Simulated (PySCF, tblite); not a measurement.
**C3H12AsBO2: geometry, infrared bands and NMR shifts**

What infrared bands and NMR shifts should C3H12AsBO2 (`COCCO[BH2-][AsH3+]`) show?

Computed with tblite 0.8.0 and PySCF 2.14.0, with density-fitted response routines of our own, on a single molecule in the gas phase. Atoms are numbered from 0 throughout.

## Step 1: The molecule as given

19 atoms, charge 0, multiplicity 1; geometry from: force field or distance geometry start.

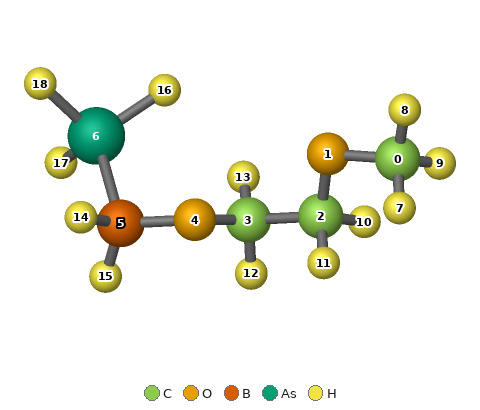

As it starts; carbon green, oxygen amber, boron orange, arsenic teal, hydrogen yellow, atoms numbered; sticks join atoms by distance.

## Step 2: Relaxing the molecule with GFN2-xTB

Job settings and geometry (Å):

```
{"job": {"kind": "relax", "xc": "GFN2-xTB", "basis": "xTB"}, "charge": 0, "multiplicity": 1}
C      3.296600     0.340800     0.408800
O      1.889300     0.525700     0.300400
C      1.387000    -0.673300    -0.142400
C     -0.130800    -0.655800    -0.323900
O     -0.659500    -0.398100     0.924700
B     -2.115800    -0.345400     0.968400
As    -2.873500     1.142600    -0.247700
H      3.501600    -0.473500     1.123700
H      3.728100     1.284200     0.780400
H      3.696800     0.053500    -0.577600
H      1.816400    -0.983000    -1.132100
H      1.641400    -1.438700     0.625700
H     -0.367200    -1.699600    -0.675100
H     -0.445300     0.034100    -1.113700
H     -2.416100    -0.016800     2.081800
H     -2.673300    -1.339400     0.702800
H     -1.784100     1.756800    -1.155600
H     -4.025400     0.579500    -1.145700
H     -3.475900     2.315600     0.609500
```

Started as:

```
$ OMP_NUM_THREADS=1 python probes_run.py task.json out
```

The driver reads the jobs from task.json and runs them one after another.

Standard output:

```text
step      E/eV     max force
  0    -659.28121    1.762
  1    -659.47847    1.270
  2    -659.69535    1.005
  3    -659.88771    1.285
  4    -660.05364    0.927
  5    -660.14575    0.722
  6    -660.20442    0.585
  7    -660.27103    0.929
  8    -660.36177    1.236
  9    -660.46176    1.260
 10    -660.56571    0.961
 11    -660.66737    0.778
 12    -660.74925    0.596
 13    -660.80210    0.420
 14    -660.82964    0.321
 15    -660.84400    0.266
 16    -660.85335    0.199
 17    -660.85980    0.176
 18    -660.86521    0.152
 19    -660.86908    0.145
 20    -660.87180    0.134
 21    -660.87439    0.127
 22    -660.87745    0.126
 23    -660.88072    0.132
 24    -660.88363    0.141
 25    -660.88605    0.125
 26    -660.88837    0.124
 27    -660.89096    0.113
 28    -660.89372    0.125
 29    -660.89606    0.104
 30    -660.89764    0.092
 31    -660.89869    0.072
 32    -660.89951    0.062
 33    -660.90031    0.068
 34    -660.90115    0.062
 35    -660.90195    0.059
 36    -660.90265    0.065
 37    -660.90318    0.065
 38    -660.90360    0.051
 39    -660.90402    0.059
 40    -660.90452    0.051
 41    -660.90515    0.067
 42    -660.90595    0.078
 43    -660.90700    0.088
 44    -660.90845    0.109
 45    -660.91061    0.141
 46    -660.91392    0.169
 47    -660.91873    0.177
 48    -660.92505    0.188
 49    -660.93130    0.207
 50    -660.92884    0.780
 51    -660.93865    0.190
 52    -660.94116    0.213
 53    -660.94455    0.111
 54    -660.94924    0.228
 55    -660.95126    0.162
 56    -660.95587    0.108
 57    -660.96036    0.156
 58    -660.96510    0.183
 59    -660.96859    0.236
 60    -660.97516    0.155
 61    -660.97938    0.241
 62    -660.98331    0.116
 63    -660.98491    0.111
 64    -660.98712    0.141
 65    -660.98851    0.134
 66    -660.98993    0.087
 67    -660.99213    0.138
 68    -660.99350    0.112
 69    -660.99554    0.095
 70    -660.99737    0.105
 71    -660.99955    0.101
 72    -661.00177    0.111
 73    -661.00318    0.188
 74    -661.00553    0.135
 75    -661.00751    0.082
 76    -661.00994    0.074
 77    -661.01178    0.072
 78    -661.01359    0.077
 79    -661.01468    0.131
 80    -661.01575    0.089
 81    -661.01712    0.088
 82    -661.02127    0.124
 83    -661.02382    0.123
 84    -661.02794    0.148
 85    -661.03247    0.168
 86    -661.03925    0.274
 87    -661.04711    0.272
 88    -661.05755    0.288
 89    -661.06530    0.236
 90    -661.07129    0.195
 91    -661.07528    0.101
 92    -661.07767    0.077
 93    -661.08012    0.090
 94    -661.08147    0.093
 95    -661.08342    0.101
 96    -661.08527    0.106
 97    -661.08720    0.140
 98    -661.08959    0.159
 99    -661.09252    0.147
100    -661.09557    0.136
101    -661.09842    0.131
102    -661.10144    0.144
103    -661.10455    0.196
104    -661.10718    0.122
105    -661.10976    0.126
106    -661.11212    0.140
107    -661.11479    0.176
108    -661.11751    0.171
109    -661.12053    0.114
110    -661.12284    0.128
111    -661.12492    0.110
112    -661.12702    0.110
113    -661.12906    0.087
114    -661.13078    0.085
115    -661.13232    0.090
116    -661.13394    0.112
117    -661.13577    0.148
118    -661.13759    0.185
119    -661.14014    0.193
120    -661.14356    0.189
121    -661.14656    0.146
122    -661.14938    0.145
123    -661.15162    0.091
124    -661.15314    0.075
125    -661.15418    0.065
126    -661.15498    0.066
127    -661.15564    0.054
128    -661.15618    0.061
129    -661.15669    0.054
130    -661.15724    0.057
131    -661.15786    0.062
132    -661.15876    0.072
133    -661.15988    0.088
134    -661.16094    0.077
135    -661.16169    0.055
136    -661.16223    0.042
137    -661.16263    0.043
138    -661.16295    0.034
139    -661.16326    0.048
140    -661.16366    0.052
141    -661.16441    0.073
142    -661.16533    0.085
143    -661.16656    0.094
144    -661.16799    0.100
145    -661.16956    0.107
146    -661.17108    0.103
147    -661.17269    0.119
148    -661.17416    0.125
149    -661.17505    0.069
150    -661.17563    0.056
151    -661.17628    0.063
152    -661.17712    0.072
153    -661.17801    0.082
154    -661.17878    0.055
155    -661.17972    0.069
156    -661.18109    0.079
157    -661.18334    0.119
158    -661.18684    0.172
159    -661.19021    0.268
160    -661.19411    0.151
161    -661.19881    0.158
162    -661.20257    0.185
163    -661.20457    0.311
164    -661.21012    0.127
165    -661.21517    0.126
166    -661.22005    0.272
167    -661.22151    0.198
168    -661.22720    0.175
169    -661.23033    0.253
170    -661.23452    0.160
171    -661.24105    0.153
172    -661.24567    0.213
173    -661.25036    0.158
174    -661.25470    0.263
175    -661.26002    0.204
176    -661.26513    0.173
177    -661.27244    0.191
178    -661.27656    0.190
179    -661.27887    0.118
180    -661.28059    0.081
181    -661.28248    0.092
182    -661.28513    0.102
183    -661.28804    0.106
184    -661.29000    0.120
185    -661.29134    0.103
186    -661.29314    0.096
187    -661.29567    0.108
188    -661.29876    0.109
189    -661.30115    0.157
190    -661.30383    0.154
191    -661.30688    0.154
192    -661.31289    0.112
193    -661.31600    0.146
194    -661.32006    0.132
195    -661.32416    0.161
196    -661.32809    0.138
197    -661.33143    0.187
198    -661.33374    0.129
199    -661.33560    0.106
200    -661.33812    0.067
201    -661.33905    0.052
202    -661.33980    0.065
203    -661.34009    0.073
204    -661.34046    0.038
205    -661.34082    0.040
206    -661.34119    0.034
207    -661.34169    0.044
208    -661.34225    0.055
209    -661.34319    0.068
210    -661.34483    0.088
211    -661.34753    0.090
212    -661.35134    0.126
213    -661.35440    0.132
214    -661.35682    0.147
215    -661.35924    0.115
216    -661.36106    0.109
217    -661.36261    0.089
218    -661.36391    0.140
219    -661.36567    0.101
220    -661.36765    0.078
221    -661.36860    0.071
222    -661.36947    0.064
223    -661.37014    0.053
224    -661.37058    0.042
225    -661.37083    0.036
226    -661.37103    0.043
227    -661.37127    0.040
228    -661.37153    0.049
229    -661.37167    0.028
230    -661.37177    0.022
231    -661.37183    0.016
232    -661.37189    0.015
233    -661.37193    0.013
234    -661.37196    0.012
235    -661.37200    0.014
236    -661.37203    0.013
237    -661.37208    0.012
238    -661.37213    0.016
239    -661.37222    0.023
240    -661.37236    0.033
241    -661.37259    0.046
242    -661.37291    0.053
243    -661.37327    0.047
244    -661.37360    0.041
245    -661.37389    0.039
246    -661.37414    0.036
247    -661.37433    0.029
248    -661.37444    0.019
249    -661.37450    0.021
250    -661.37455    0.018
251    -661.37460    0.020
252    -661.37471    0.026
253    -661.37481    0.028
254    -661.37495    0.029
255    -661.37510    0.023
256    -661.37527    0.028
257    -661.37542    0.031
258    -661.37553    0.026
259    -661.37560    0.021
260    -661.37563    0.015
261    -661.37565    0.009
```

Step by step: (not every step is listed)

| step | energy from step 0 (eV) | largest force (eV/Å) |
| --- | --- | --- |
| 0 | 0.0000 | 1.7617 |
| 1 | -0.1973 | 1.2698 |
| 2 | -0.4141 | 1.0053 |
| 3 | -0.6065 | 1.2848 |
| 4 | -0.7724 | 0.9266 |
| 5 | -0.8645 | 0.7221 |
| 6 | -0.9232 | 0.5850 |
| 7 | -0.9898 | 0.9285 |
| 8 | -1.0806 | 1.2358 |
| 32 | -1.6183 | 0.0624 |
| 56 | -1.6747 | 0.1083 |
| 80 | -1.7345 | 0.0894 |
| 104 | -1.8260 | 0.1218 |
| 128 | -1.8750 | 0.0608 |
| 152 | -1.8959 | 0.0722 |
| 176 | -1.9839 | 0.1727 |
| 200 | -2.0569 | 0.0671 |
| 224 | -2.0894 | 0.0420 |
| 248 | -2.0932 | 0.0188 |
| 256 | -2.0941 | 0.0282 |
| 257 | -2.0942 | 0.0311 |
| 258 | -2.0943 | 0.0263 |
| 259 | -2.0944 | 0.0212 |
| 260 | -2.0944 | 0.0147 |
| 261 | -2.0944 | 0.0094 |

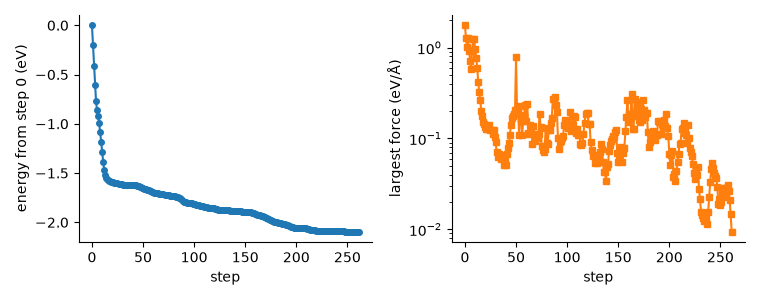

Energy and largest force along the relaxation.

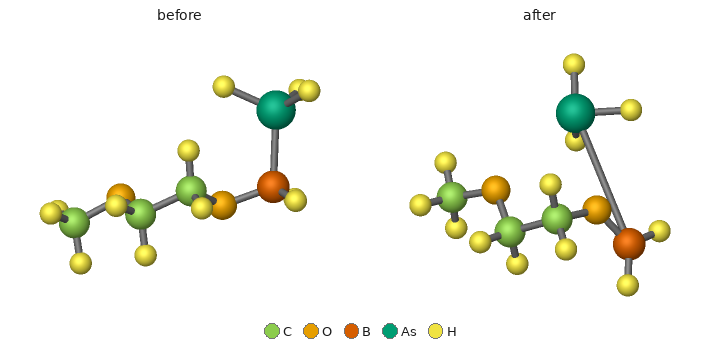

The geometry before (left) and after (right).

Distances of close pairs at the start and the end, largest changes first:

| bond | before (Å) | after (Å) | change (Å) |
| --- | --- | --- | --- |
| B5–As6 | 2.066 | 3.842 | +1.777 |
| O4–B5 | 1.458 | 1.322 | -0.135 |
| As6–H18 | 1.573 | 1.495 | -0.078 |
| As6–H16 | 1.545 | 1.485 | -0.060 |
| As6–H17 | 1.565 | 1.516 | -0.049 |
| O1–C2 | 1.373 | 1.404 | +0.031 |
| C3–H12 | 1.126 | 1.096 | -0.031 |
| B5–H14 | 1.199 | 1.170 | -0.029 |

The final coordinates are the input of the step that follows.

## Step 3: Harmonic vibrations with GFN2-xTB

Job settings and geometry (Å):

```
{"job": {"kind": "ir", "xc": "GFN2-xTB", "basis": "xTB"}, "charge": 0, "multiplicity": 1}
C      2.386025     1.022078    -0.039578
O      1.130698     0.467652    -0.333511
C      1.055709    -0.913742    -0.094462
C     -0.342642    -1.393516    -0.477362
O     -1.311558    -0.811685     0.360096
B     -1.769104    -1.375127     1.465591
As    -1.526237     1.788246    -0.701708
H      2.648809     0.880673     1.015871
H      2.310435     2.085058    -0.256133
H      3.170784     0.574545    -0.662535
H      1.805211    -1.448541    -0.699507
H      1.241506    -1.130981     0.969485
H     -0.380281    -2.486982    -0.416318
H     -0.556263    -1.059948    -1.497564
H     -2.551930    -0.749905     2.069926
H     -1.418030    -2.448716     1.812230
H     -1.134102     2.124377     0.690675
H     -1.825255     3.255671    -0.938382
H     -2.943578     1.630094    -0.254619
```

Standard output:

```text
mode    cm-1     km/mol
  1      40.9      0.48
  2      74.6      3.18
  3      83.6      1.33
  4      92.0      3.88
  5     108.4      1.84
  6     115.1      6.30
  7     133.1      0.76
  8     171.5      0.46
  9     225.1      1.71
 10     248.5      2.37
 11     251.4      2.91
 12     331.8      3.25
 13     400.9      6.18
 14     439.7      1.26
 15     576.3      3.55
 16     860.3      2.46
 17     876.2      7.55
 18     892.2    108.37
 19     964.4     62.84
 20    1012.9    230.31
 21    1039.3    127.58
 22    1041.2     36.85
 23    1047.2      9.64
 24    1048.1    117.46
 25    1088.5     12.36
 26    1126.2     73.55
 27    1137.0      4.10
 28    1169.7      1.16
 29    1179.1     20.10
 30    1210.2      1.53
 31    1249.2     19.28
 32    1313.9     42.32
 33    1337.6     25.79
 34    1358.2    175.02
 35    1403.0      0.36
 36    1431.3      4.14
 37    1465.5      6.43
 38    1472.3      3.44
 39    1487.1      3.38
 40    1842.3    884.53
 41    1971.5    712.11
 42    2033.8    583.97
 43    2530.2    181.07
 44    2648.9    132.92
 45    2841.6     57.15
 46    2868.5     46.52
 47    2899.3     49.34
 48    2920.5     44.51
 49    2921.5     59.70
 50    2946.3     23.85
 51    3036.9     11.44
```

The strongest bands and the atoms that carry them (share of the mass-weighted mode):

| cm⁻¹ | km/mol | atoms |
| --- | --- | --- |
| 1013 | 230.3 | H18 38 %, H16 38 %, H17 21 % |
| 1039 | 127.6 | H16 40 %, H18 29 %, H17 28 % |
| 1358 | 175.0 | B5 33 %, O4 30 %, H13 17 % |
| 1842 | 884.5 | H17 98 % |
| 1972 | 712.1 | H18 97 % |
| 2034 | 584.0 | H16 97 % |
| 2530 | 181.1 | H15 92 % |
| 2649 | 132.9 | H14 91 % |

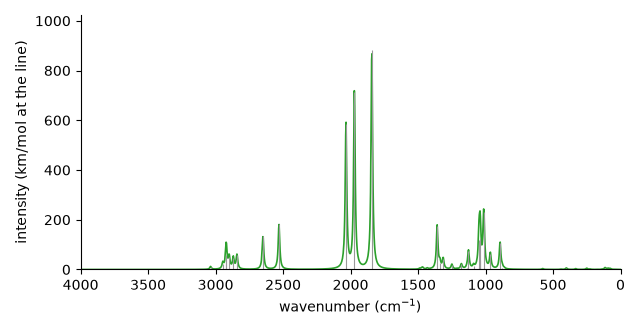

The infrared spectrum from these modes, unscaled. Lines are broadened to a width of 14 cm⁻¹ (Lorentzian).

The optimised geometry no longer has the bonds of the starting formula, so what follows describes that rearranged structure.

## Step 4: NMR shieldings: PBE0/pcSseg-1

Same as in step 3 but for these lines:

```diff
@@ -1,2 +1,2 @@
-{"job": {"kind": "ir", "xc": "GFN2-xTB", "basis": "xTB"}, "charge": 0, "multiplicity": 1}
+{"job": {"kind": "nmr", "xc": "PBE0", "basis": "pcSseg-1"}, "charge": 0, "multiplicity": 1}
 C      2.386025     1.022078    -0.039578
```

Method: GIAO PBE0/pcSseg-1 NMR shielding, non-relativistic, gas phase.

Standard output:

```text
coarse grid: 68080 points
cycle   1  E = -2531.6879072972  dE = -2.535e-01  |g| = 9.824e-01  |ddm| = 3.579e+00
cycle   2  E = -2531.5200230291  dE =  1.679e-01  |g| = 1.282e+00  |ddm| = 1.597e+00
cycle   3  E = -2531.7887084023  dE = -2.687e-01  |g| = 2.639e-01  |ddm| = 1.204e+00
cycle   4  E = -2531.7998381214  dE = -1.113e-02  |g| = 5.763e-02  |ddm| = 1.688e-01
cycle   5  E = -2531.8001392733  dE = -3.012e-04  |g| = 1.937e-02  |ddm| = 5.010e-02
cycle   6  E = -2531.8002039732  dE = -6.470e-05  |g| = 5.412e-03  |ddm| = 1.700e-02
cycle   7  E = -2531.8002080583  dE = -4.085e-06  |g| = 9.570e-04  |ddm| = 4.327e-03
final grid: 144792 points
cycle   8  E = -2531.8002874588  dE = -7.700e-09  |g| = 1.179e-03  |ddm| = 2.922e-03
cycle   9  E = -2531.8002873156  dE =  1.432e-07  |g| = 1.569e-03  |ddm| = 2.543e-03
cycle  10  E = -2531.8002877152  dE = -3.997e-07  |g| = 1.475e-04  |ddm| = 1.279e-03
cycle  11  E = -2531.8002877197  dE = -4.427e-09  |g| = 2.894e-05  |ddm| = 1.511e-04
cycle  12  E = -2531.8002877198  dE = -1.201e-10  |g| = 2.456e-06  |ddm| = 2.381e-05
converged SCF energy = -2531.8002877198

GIAO shielding tensors (ppm)
atom      isotropic    diamagn.    paramagn.     s11        s22        s33       span
  0 C      126.612     242.911    -116.299     95.482    100.573    183.780     88.297
  1 O      303.043     400.986     -97.942    277.373    286.172    345.585     68.213
  2 C      105.414     246.213    -140.799     81.982     94.417    139.843     57.861
  3 C      111.353     243.899    -132.546     85.621     96.621    151.818     66.197
  4 O       94.668     398.378    -303.710   -122.924     66.946    339.983    462.907
  5 B       54.662     196.732    -142.071     21.258     41.697    101.030     79.772
  6 As    1958.664    2875.902    -917.238   1880.906   1954.638   2040.448    159.541
  7 H       28.532      29.159      -0.627     24.538     26.130     34.929     10.391
  8 H       27.772      29.216      -1.444     23.226     26.147     33.943     10.716
  9 H       28.428      28.089       0.339     24.450     25.875     34.958     10.508
 10 H       28.182      30.328      -2.146     24.629     27.027     32.890      8.261
 11 H       28.309      31.682      -3.373     24.613     27.195     33.118      8.505
 12 H       27.712      29.296      -1.584     23.569     27.088     32.478      8.909
 13 H       26.454      29.320      -2.866     23.974     25.919     29.469      5.496
 14 H       26.735      31.769      -5.035     25.212     25.782     29.210      3.999
 15 H       26.446      30.811      -4.364     24.822     26.076     28.441      3.619
 16 H       29.982      31.468      -1.486     23.670     25.429     40.848     17.179
 17 H       29.753      28.984       0.769     22.382     23.682     43.196     20.815
 18 H       29.654      29.962      -0.308     22.095     24.898     41.969     19.874
```

It took 69 s on 1 thread of Intel Xeon at 2.70GHz, shared host; peak memory 1 GiB.

The references, computed at this level on geometries of the same kind, shield at (ppm): 1H TMS 31.72, 13C TMS 186.9, 17O H2O 336.1, 11B BF3·OEt2 100.1, 75As AsH3 1989. Their shielding less the atom's gives the shift. The references are single molecules in the gas phase, so shifts against H2O, NH3, PH3, H3PO4 or CFCl3 are not on the usual liquid scales and can be off by tens of ppm. Shifts against hydride references such as AlH4− lie on their own scale. Each atom is listed at this fixed geometry, with no averaging over motion; a spectrum would average atoms that exchange fast.

| atoms | σ (ppm) | δ (ppm) |
| --- | --- | --- |
| C2 | 105.4 | 81.5 |
| C3 | 111.4 | 75.6 |
| C0 | 126.6 | 60.3 |
| H15 | 26.45 | 5.27 |
| H13 | 26.45 | 5.26 |
| H14 | 26.73 | 4.98 |
| H12 | 27.71 | 4.01 |
| H8 | 27.77 | 3.95 |
| H10 | 28.18 | 3.54 |
| H11 | 28.31 | 3.41 |
| H9 | 28.43 | 3.29 |
| H7 | 28.53 | 3.18 |
| H18 | 29.65 | 2.06 |
| H17 | 29.75 | 1.96 |
| H16 | 29.98 | 1.73 |
| O4 | 94.7 | 241.4 |
| O1 | 303.0 | 33.0 |
| B5 | 54.7 | 45.4 |
| As6 | 1959 | 30 |

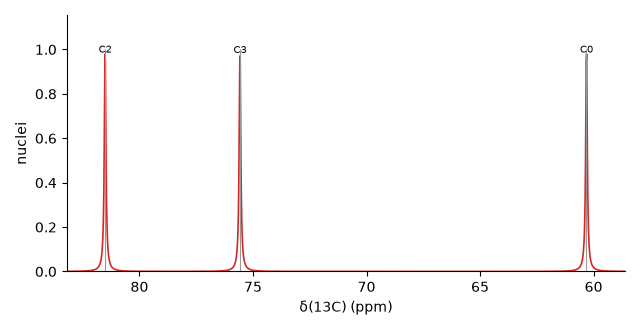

13C lines at the computed shifts, without couplings. Lines are broadened to a width of 0.08 ppm (Lorentzian).

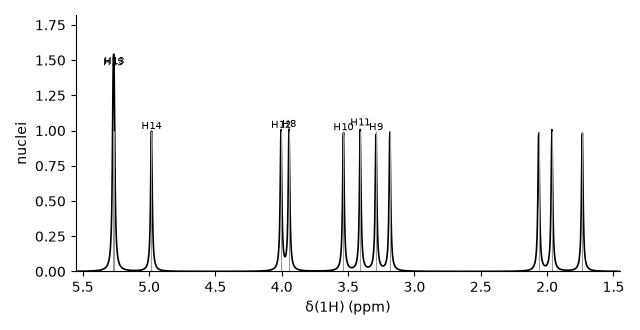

1H lines at the computed shifts, without couplings. Lines are broadened to a width of 0.01 ppm (Lorentzian).

Charges from the same density, by scheme (e):

| atoms | Mulliken | IAO | Hirshfeld | ESP fit |
| --- | --- | --- | --- | --- |
| C0 | -0.02 | -0.20 | -0.04 | -0.38 |
| O1 | -0.52 | -0.38 | -0.12 | -0.11 |
| C2 | 0.04 | -0.05 | 0.00 | -0.09 |
| C3 | 0.08 | -0.05 | 0.01 | 0.03 |
| O4 | -0.48 | -0.33 | -0.12 | -0.16 |
| B5 | 0.25 | 0.13 | 0.16 | 0.34 |
| As6 | -0.11 | 0.10 | 0.08 | -0.13 |

Mulliken charges:

C0 -0.02; O1 -0.52; C2 0.04; C3 0.08; O4 -0.48; B5 0.25; As6 -0.11; H7 0.09; H8 0.13; H9 0.09; H10 0.10; H11 0.10; H12 0.12; H13 0.14; H14 -0.03; H15 -0.06; H16 0.03; H17 0.01; H18 0.03

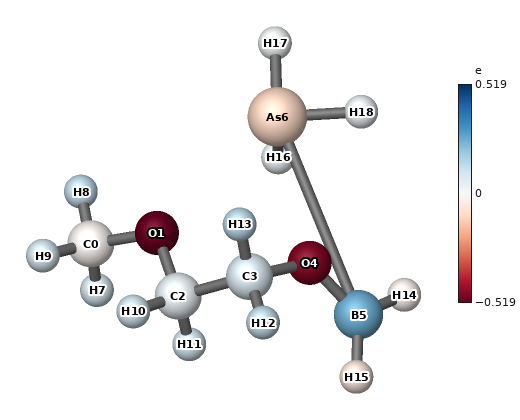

Mulliken charges, as colours on the atoms.

Mayer bond orders: C0–O1 0.93, O1–C2 0.94, C2–C3 1.04, C3–O4 0.85, O4–B5 1.27, B5–As6 0.00.

## Step 5: Outcome

```
                                   quantity                                                                       value
  strongest single infrared mode (GFN2-xTB)                                                       1842 cm⁻¹, 885 km/mol
               zero-point energy (GFN2-xTB)                                                               90.0 kcal/mol
     13C shifts against TMS (PBE0/pcSseg-1)                                                        81.5, 75.6, 60.3 ppm
      1H shifts against TMS (PBE0/pcSseg-1)  5.27, 5.26, 4.98, 4.01, 3.95, 3.54, 3.41, 3.29, 3.18, 2.06, 1.96, 1.73 ppm
     17O shifts against H2O (PBE0/pcSseg-1)                                                             241.4, 33.0 ppm
11B shifts against BF3·OEt2 (PBE0/pcSseg-1)                                                                    45.4 ppm
   75As shifts against AsH3 (PBE0/pcSseg-1)                                                                      30 ppm
```

What this shows: The optimisation took 261 steps and gained 2.094 eV; among the close pairs (by a distance rule), B5–As6 changed most, from 2.066 to 3.842 Å. All 51 modes are real, so the xTB geometry is a minimum. The strongest single mode, at 1842 cm⁻¹, moves mainly H17. Unscaled tight-binding wavenumbers are off by several per cent, some by more. Its intensities can rank the bands wrongly. The structure rearranged or came apart on optimisation; the results belong to the end geometry, not to the formula as drawn. Shifts at one fixed geometry are not the observed spectrum, which averages over the motion. At PBE0/pcSseg-1: Shielding is most anisotropic at O4 (span 463 ppm, paramagnetic term -304 ppm). Spin-orbit coupling is left out, which matters for shieldings and couplings at and beside the heavy atoms.
